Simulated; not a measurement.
# Pd/LiH/Pd: point defects in the barrier, part 6 of 6

Aim: how do point defects in the barrier change the conductance of Pd/LiH/Pd? Both electrodes are Pd fcc(001) sqrt2 x sqrt2; the barrier is LiH rock salt(001) sqrt2 x sqrt2 (non-polar). In the first transport cell, after relaxation, the nearest pair of electrode and barrier is Pd–Li at 2.82 Å, along the normal, at the lower face and Pd–Li at 2.82 Å, along the normal, at the upper one. The defect repeats every 4.0 Å in its plane, so the defects form a dense ordered sheet. All share a net of side 4.01 Å, which strains the lower electrode by +1.8 % and the barrier by +0.0 %, against typed lattice constants near PBE's. The first steps treat the bulk electrodes alone.

PBE DFT, plane waves, PAW files (the session's first sound run).

So far, transmission at the Fermi level (a spin, zone mean): step 4 (the open system: T(E), inserted clean, gap between the electrodes 11.59 Å) 0.114; step 5 (conductance, inserted clean, gap between the electrodes 11.59 Å) 0.110; step 7 (the open system: T(E), inserted Li vacancy in the middle, gap between the …) 0.0651; step 8 (conductance, inserted Li vacancy in the middle, gap between the electrodes …) 0.0618.

**10. T(E) of the junction, inserted H vacancy at the lower face, gap between the electrodes 11.71 Å**

This step: PBE DFT, plane waves, PAW files; ballistic transmission by layer matching between semi-infinite leads.

System of this step: Pd/LiH/Pd with H vacancy at the lower face. The cell holds 59 atoms: 44 Pd, 7 H and 8 Li. Cell: a = 4.010 Å, b = 4.010 Å, c = 64.167 Å, α = 90.0°, β = 90.0°, γ = 90.0°. Regions: left electrode, 22 atoms (22 Pd); barrier, 15 atoms (7 H and 8 Li); right electrode, 22 atoms (22 Pd). Vacuum lies along c.

A wide window again for the changed junction, to set beside the clean one.

File input.yaml:

```yaml
crystal:
  lattice:
    - [4.01, 0.0, 0.0]
    - [0.0, 4.01, 0.0]
    - [0.0, 0.0, 64.1666857141]
  atoms:
    - { symbol: Pd, position: [0.0, 0.0, 0.1090908767] }
    - { symbol: Pd, position: [0.5, 0.5, 0.1090908767] }
    - { symbol: Pd, position: [0.5, 0.0, 0.1390903714] }
    - { symbol: Pd, position: [0.0, 0.5, 0.1390903714] }
    - { symbol: Pd, position: [0.0, 0.0, 0.169089866] }
    - { symbol: Pd, position: [0.5, 0.5, 0.169089866] }
    - { symbol: Pd, position: [0.5, 0.0, 0.1990893607] }
    - { symbol: Pd, position: [0.0, 0.5, 0.1990893607] }
    - { symbol: Pd, position: [0.0, 0.0, 0.2290888553] }
    - { symbol: Pd, position: [0.5, 0.5, 0.2290888553] }
    - { symbol: Pd, position: [0.5, 0.0, 0.25908835] }
    - { symbol: Pd, position: [0.0, 0.5, 0.25908835] }
    - { symbol: Pd, position: [0.0, 0.0, 0.2890878447] }
    - { symbol: Pd, position: [0.5, 0.5, 0.2890878447] }
    - { symbol: Pd, position: [0.5, 0.0, 0.3190873393] }
    - { symbol: Pd, position: [0.0, 0.5, 0.3190873393] }
    - { symbol: Pd, position: [0.0, 0.0, 0.349086834] }
    - { symbol: Pd, position: [0.5, 0.5, 0.349086834] }
    - { symbol: Pd, position: [0.5, 0.0, 0.3790863286] }
    - { symbol: Pd, position: [0.0, 0.5, 0.3790863286] }
    - { symbol: Pd, position: [0.0, 0.0, 0.4088091098] }
    - { symbol: Pd, position: [0.5, 0.5, 0.4088091098] }
    - { symbol: H, position: [0.0, 0.5, 0.4500875945] }
    - { symbol: Li, position: [0.0, 0.0, 0.4475480686] }
    - { symbol: Li, position: [0.5, 0.5, 0.4475480686] }
    - { symbol: H, position: [0.0, 0.0, 0.4781154843] }
    - { symbol: H, position: [0.5, 0.5, 0.4781154843] }
    - { symbol: Li, position: [0.5, 0.0, 0.4841745741] }
    - { symbol: Li, position: [0.0, 0.5, 0.4801492616] }
    - { symbol: H, position: [0.5, 0.0, 0.5123113027] }
    - { symbol: H, position: [0.0, 0.5, 0.5111620311] }
    - { symbol: Li, position: [0.0, 0.0, 0.51510672] }
    - { symbol: Li, position: [0.5, 0.5, 0.51510672] }
    - { symbol: H, position: [0.0, 0.0, 0.5438517577] }
    - { symbol: H, position: [0.5, 0.5, 0.5438517577] }
    - { symbol: Li, position: [0.5, 0.0, 0.5476472234] }
    - { symbol: Li, position: [0.0, 0.5, 0.547630615] }
    - { symbol: Pd, position: [0.5, 0.0, 0.5913499839] }
    - { symbol: Pd, position: [0.0, 0.5, 0.5913699109] }
    - { symbol: Pd, position: [0.0, 0.0, 0.6209136714] }
    - { symbol: Pd, position: [0.5, 0.5, 0.6209136714] }
    - { symbol: Pd, position: [0.5, 0.0, 0.650913166] }
    - { symbol: Pd, position: [0.0, 0.5, 0.650913166] }
    - { symbol: Pd, position: [0.0, 0.0, 0.6809126607] }
    - { symbol: Pd, position: [0.5, 0.5, 0.6809126607] }
    - { symbol: Pd, position: [0.5, 0.0, 0.7109121553] }
    - { symbol: Pd, position: [0.0, 0.5, 0.7109121553] }
    - { symbol: Pd, position: [0.0, 0.0, 0.74091165] }
    - { symbol: Pd, position: [0.5, 0.5, 0.74091165] }
    - { symbol: Pd, position: [0.5, 0.0, 0.7709111447] }
    - { symbol: Pd, position: [0.0, 0.5, 0.7709111447] }
    - { symbol: Pd, position: [0.0, 0.0, 0.8009106393] }
    - { symbol: Pd, position: [0.5, 0.5, 0.8009106393] }
    - { symbol: Pd, position: [0.5, 0.0, 0.830910134] }
    - { symbol: Pd, position: [0.0, 0.5, 0.830910134] }
    - { symbol: Pd, position: [0.0, 0.0, 0.8609096286] }
    - { symbol: Pd, position: [0.5, 0.5, 0.8609096286] }
    - { symbol: Pd, position: [0.5, 0.0, 0.8909091233] }
    - { symbol: Pd, position: [0.0, 0.5, 0.8909091233] }
kpoints:
  mp_grid: { grid: [8, 8, 1] }
scf:
  occupations: { method: fermi_dirac, width: 0.1 }
  max_iter: 150
hamiltonian:
  xc: pbe
output:
  transmission:
    kmesh: [8, 8]
    e_range: [-2.1, 2.1]
    de: 0.07
    leads: [[8, 10], [47, 49]]
  dos: { projected: true, e_range: [-6, 5], de: 0.05 }
  write_potential: true
  write_density: true
  volumetric_format: npy
```

Run with:

```
> dft run input.yaml --threads 8 --pin off --max-ram 40960MiB --backend cuda --events-out ev --progress --plain --runs-dir out --max-vram 78GiB
```

Numbers of over 12 decimals in the logs are rounded to 6 here.

What it wrote:

```text
[...]
Crystal: 59 atoms, lattice volume = 1031.807 Å³
Basis set: ecut = 420 eV, 20135 PW (Γ)
Bands: 494, of which v1, the nominal top of the filled ones, is band 412 counted from 1 (411 counted from 0)
Symmetry: 8 space group operations
[...]
k-points: 15 of 64
[...]
SCF converged after 12 iterations
[...]
--- Transmission ---
  basis      : 137 plane waves across, 56 finite elements along
  points     : 15, standing for a mesh of 8 x 8
  on the GPU : 15 of these points
[...]
channels       : 3.015625e0 a spin
[...]
slowest decay  : 0.0771 /Å at (0.5000, 0.2500)
[...]
channels       : 3.015625e0 a spin
[...]
slowest decay  : 0.0775 /Å at (0.5000, 0.2500)
  junction   : crystal 0 to crystal 1, 16.36 to 47.28 Å
    transmission   : 1.920141e-2 a spin
[...]
```

Run time: 30 s. Hardware: 1 × NVIDIA GB200 with 8 threads of Arm Neoverse V2, shared host; peak memory 5.1 GiB.

At the Fermi level the transmission is 0.019, as a zone mean for one spin on this coarse mesh. At the Fermi level the layers of this cell's barrier hold from 0.012 to 0.1 states an eV and atom. In the worse lead the potential repeats within 1.8 meV, which the program lets pass.

**11. Conductance, inserted H vacancy at the lower face, gap between the electrodes 11.71 Å**

The conductance of the changed junction, on the mesh and energies of the first conductance run.

Changes to input.yaml since step 10:

```diff
@@ -74,9 +74,5 @@
   transmission:
-    kmesh: [8, 8]
-    e_range: [-2.1, 2.1]
-    de: 0.07
+    kmesh: [16, 16]
+    e_range: [-0.26, 0.27]
+    de: 0.0375
     leads: [[8, 10], [47, 49]]
-  dos: { projected: true, e_range: [-6, 5], de: 0.05 }
-  write_potential: true
-  write_density: true
-  volumetric_format: npy
```

What it wrote:

```text
[...]
Crystal: 59 atoms, lattice volume = 1031.807 Å³
Basis set: ecut = 420 eV, 20135 PW (Γ)
Bands: 494, of which v1, the nominal top of the filled ones, is band 412 counted from 1 (411 counted from 0)
Symmetry: 8 space group operations
[...]
k-points: 15 of 64
[...]
filled         : 35.5 meV over the level at which it is neutral
    channels       : 3.003906e0 a spin
[...]
slowest decay  : 0.0674 /Å at (0.5000, 0.4375)
[...]
filled         : 35.1 meV over the level at which it is neutral
    channels       : 3.066406e0 a spin
[...]
slowest decay  : 0.0663 /Å at (0.5000, 0.4375)
  junction   : crystal 0 to crystal 1, 16.36 to 47.28 Å
    transmission   : 1.983409e-2 a spin
[...]
resistance     : 1.0418e-1 Ω µm² beyond half of each lead's own
[key lines of the parts left out:]
SCF converged after 12 iterations
Free energy (F): -308555.714674 eV
```

Run time: 57 s. Hardware: 1 × NVIDIA GB200 with 8 threads; peak memory 1.9 GiB; 6.2 min of CPU time.

One spin. The transmission, zone mean by energy, zero at the Fermi level:

| energy (eV) | transmission, zone mean |
| --- | --- |
| -0.260 | 0.0320 |
| -0.223 | 0.0313 |
| -0.185 | 0.0293 |
| -0.147 | 0.0276 |
| -0.110 | 0.0241 |
| -0.072 | 0.0237 |
| -0.035 | 0.0208 |
| 0.003 | 0.0198 |
| 0.040 | 0.0181 |
| 0.077 | 0.0169 |
| 0.115 | 0.0158 |
| 0.152 | 0.0150 |
| 0.190 | 0.0139 |
| 0.228 | 0.0132 |
| 0.265 | 0.0127 |

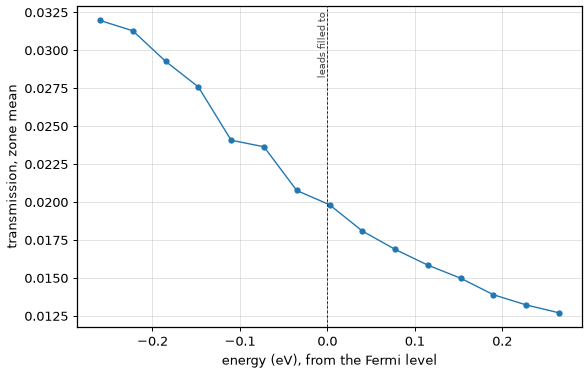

Transmission, zone mean against energy.

G = 9.5e12 S/m² (1/G = 0.105 Ω µm²), 0.17 times the clean junction. Apart from band edges and resonances, the largest error estimate is 9.7 %, from the mesh across the current. For edges and narrow resonances that could lie between the energies solved the program puts 22 %, while dropping every other energy moves G by 0.7 %. In the worse lead the potential repeats within 1.8 meV, which the program lets pass.

**12. The runs side by side**

This step: Conductance with and without a point defect in the barrier.

No new run: the results side by side.

The runs:

| level | run | G (S/m²) | resistance beyond half of each lead's own (Ω µm²) | core seconds |
| --- | --- | --- | --- | --- |
| clean | converged | 5.51e13 | 0.01748 | 367.9 |
| Li vacancy in the middle | converged | 3.16e13 | 0.03094 | 443.2 |
| H vacancy at the lower face | converged | 9.54e12 | 0.1042 | 373.2 |

**13. The same cell, other settings**

This step: PBE DFT, plane waves, PAW files; ballistic transmission by layer matching between semi-infinite leads; changed: output.transmission.leads = null.

System of this step: Pd/LiH/Pd. The cell holds 60 atoms: 44 Pd, 8 H and 8 Li. Cell: a = 4.010 Å, b = 4.010 Å, c = 64.039 Å, α = 90.0°, β = 90.0°, γ = 90.0°. Regions: left electrode, 22 atoms (22 Pd); barrier, 16 atoms (8 H and 8 Li); right electrode, 22 atoms (22 Pd). Vacuum lies along c.

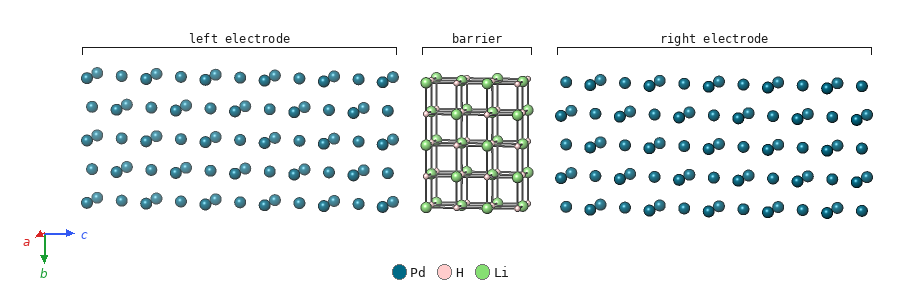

The cell of this step (palladium blue, hydrogen pink, lithium green). 1×2×1 cells are drawn. Some periodic images of atoms are drawn too.

This run repeats an earlier one, its twin (the spectrum run, 4 atomic planes between the electrodes, clean), with one setting changed (output.transmission.leads; files written aside). It is meant to test whether the program finds a usable lead, or takes the one named. Where the input is shown as a difference, that is against the step before, not the twin.

File input.yaml:

```yaml
crystal:
  lattice:
    - [4.01, 0.0, 0.0]
    - [0.0, 4.01, 0.0]
    - [0.0, 0.0, 64.0393590777]
  atoms:
    - { symbol: Pd, position: [0.0, 0.0, 0.1093077773] }
    - { symbol: Pd, position: [0.5, 0.5, 0.1093077773] }
    - { symbol: Pd, position: [0.5, 0.0, 0.1393669186] }
    - { symbol: Pd, position: [0.0, 0.5, 0.1393669186] }
    - { symbol: Pd, position: [0.0, 0.0, 0.16942606] }
    - { symbol: Pd, position: [0.5, 0.5, 0.16942606] }
    - { symbol: Pd, position: [0.5, 0.0, 0.1994852013] }
    - { symbol: Pd, position: [0.0, 0.5, 0.1994852013] }
    - { symbol: Pd, position: [0.0, 0.0, 0.2295443426] }
    - { symbol: Pd, position: [0.5, 0.5, 0.2295443426] }
    - { symbol: Pd, position: [0.5, 0.0, 0.259603484] }
    - { symbol: Pd, position: [0.0, 0.5, 0.259603484] }
    - { symbol: Pd, position: [0.0, 0.0, 0.2896626253] }
    - { symbol: Pd, position: [0.5, 0.5, 0.2896626253] }
    - { symbol: Pd, position: [0.5, 0.0, 0.3197217666] }
    - { symbol: Pd, position: [0.0, 0.5, 0.3197217666] }
    - { symbol: Pd, position: [0.0, 0.0, 0.349780908] }
    - { symbol: Pd, position: [0.5, 0.5, 0.349780908] }
    - { symbol: Pd, position: [0.5, 0.0, 0.3798400493] }
    - { symbol: Pd, position: [0.0, 0.5, 0.3798400493] }
    - { symbol: Pd, position: [0.0, 0.0, 0.4094740106] }
    - { symbol: Pd, position: [0.5, 0.5, 0.4094740106] }
    - { symbol: H, position: [0.5, 0.0, 0.4536142324] }
    - { symbol: H, position: [0.0, 0.5, 0.4536142324] }
    - { symbol: Li, position: [0.0, 0.0, 0.4535814506] }
    - { symbol: Li, position: [0.5, 0.5, 0.4535814506] }
    - { symbol: H, position: [0.0, 0.0, 0.4845625704] }
    - { symbol: H, position: [0.5, 0.5, 0.4845625704] }
    - { symbol: Li, position: [0.5, 0.0, 0.4843837535] }
    - { symbol: Li, position: [0.0, 0.5, 0.4843837535] }
    - { symbol: H, position: [0.5, 0.0, 0.5154375839] }
    - { symbol: H, position: [0.0, 0.5, 0.5154375839] }
    - { symbol: Li, position: [0.0, 0.0, 0.5156164065] }
    - { symbol: Li, position: [0.5, 0.5, 0.5156164065] }
    - { symbol: H, position: [0.0, 0.0, 0.5463859415] }
    - { symbol: H, position: [0.5, 0.5, 0.5463859415] }
    - { symbol: Li, position: [0.5, 0.0, 0.5464186324] }
    - { symbol: Li, position: [0.0, 0.5, 0.5464186324] }
    - { symbol: Pd, position: [0.5, 0.0, 0.5905259429] }
    - { symbol: Pd, position: [0.0, 0.5, 0.5905259429] }
    - { symbol: Pd, position: [0.0, 0.0, 0.6201599507] }
    - { symbol: Pd, position: [0.5, 0.5, 0.6201599507] }
    - { symbol: Pd, position: [0.5, 0.0, 0.650219092] }
    - { symbol: Pd, position: [0.0, 0.5, 0.650219092] }
    - { symbol: Pd, position: [0.0, 0.0, 0.6802782334] }
    - { symbol: Pd, position: [0.5, 0.5, 0.6802782334] }
    - { symbol: Pd, position: [0.5, 0.0, 0.7103373747] }
    - { symbol: Pd, position: [0.0, 0.5, 0.7103373747] }
    - { symbol: Pd, position: [0.0, 0.0, 0.740396516] }
    - { symbol: Pd, position: [0.5, 0.5, 0.740396516] }
    - { symbol: Pd, position: [0.5, 0.0, 0.7704556574] }
    - { symbol: Pd, position: [0.0, 0.5, 0.7704556574] }
    - { symbol: Pd, position: [0.0, 0.0, 0.8005147987] }
    - { symbol: Pd, position: [0.5, 0.5, 0.8005147987] }
    - { symbol: Pd, position: [0.5, 0.0, 0.83057394] }
    - { symbol: Pd, position: [0.0, 0.5, 0.83057394] }
    - { symbol: Pd, position: [0.0, 0.0, 0.8606330814] }
    - { symbol: Pd, position: [0.5, 0.5, 0.8606330814] }
    - { symbol: Pd, position: [0.5, 0.0, 0.8906922227] }
    - { symbol: Pd, position: [0.0, 0.5, 0.8906922227] }
kpoints:
  mp_grid: { grid: [8, 8, 1] }
scf:
  occupations: { method: fermi_dirac, width: 0.1 }
  max_iter: 150
hamiltonian:
  xc: pbe
output:
  transmission: { kmesh: [8, 8], e_range: [-2.1, 2.1], de: 0.07 }
  dos: { projected: true, e_range: [-6, 5], de: 0.05 }
  write_potential: true
  write_density: true
  volumetric_format: npy
```

What it wrote:

```text
[...]
Crystal: 60 atoms, lattice volume = 1029.759 Å³
Basis set: ecut = 420 eV, 20103 PW (Γ)
Bands: 495, of which v1, the nominal top of the filled ones, is band 412 counted from 1 (411 counted from 0)
Symmetry: 32 space group operations
[...]
k-points: 15 of 64
[...]
SCF 1 converged in 12 iterations: F = -308571.529732 eV  dr2 = 2.72e-8
[...]
SCF converged after 12 iterations
[...]
--- Transmission ---
  basis      : 137 plane waves across, 101 finite elements along
  points     : 15, standing for a mesh of 8 x 8
  on the GPU : 15 of these points
[...]
channels       : 3.015625e0 a spin
[...]
slowest decay  : 0.0768 /Å at (0.5000, 0.2500)
[...]
channels       : 3.015625e0 a spin
[...]
slowest decay  : 0.0771 /Å at (0.5000, 0.2500)
  junction   : crystal 0 to crystal 1, 16.36 to 47.15 Å
    transmission   : 1.142038e-1 a spin
[...]
junction   : crystal 0 to crystal 0, 16.36 to 78.47 Å
    transmission   : 6.327047e-10 a spin
[...]
junction   : crystal 1 to crystal 0, 49.08 to 78.47 Å
    transmission   : 2.133303e-10 a spin
[...]
junction   : crystal 1 to crystal 1, 49.08 to 111.19 Å
    transmission   : 6.326616e-10 a spin
[...]
```

It took 28 s on 1 × NVIDIA GB200 with 8 threads; peak memory 5 GiB; 2.8 min of CPU time.

This number moved little. The transmission at the Fermi level, both spins, is 0.228 against 0.228 in the twin: no change within 1 %.

**14. Results**

```yaml
conductance_clean: 5.5e13 S/m²
conductance_li_vacancy_in_the_middle: 3.2e13 S/m²
conductance_h_vacancy_at_the_lower_face: 9.5e12 S/m²
```

In words: With Li vacancy in the middle the conductance is 0.57 times that of the clean junction. With H vacancy at the lower face the conductance is 0.17 times that of the clean junction. For band edges and narrow resonances between the energies solved the program's estimate reaches 22 %, so such features can't be ruled out. The program's largest other error estimate on these conductances is 16 %, from the mesh across the current. No spin-orbit coupling, phonons, disorder or image charges enter; the interfaces are ordered, one cell wide and lattice-matched by strain. Semilocal gaps are too small, which can bring a band edge of the barrier nearer to the Fermi level than it is. One defect in so small a cell is a dense ordered array, not an isolated defect.

[Logs are printed without paths, hosts, clocks, repeated set-up lines and the standing remarks that a program may print on its own settings, such as how far it seeks lower states.]

[Hosts, paths, dates, database ids (printed as entryN), source tags and the programs' standing remarks are cut or masked in the printed files.]
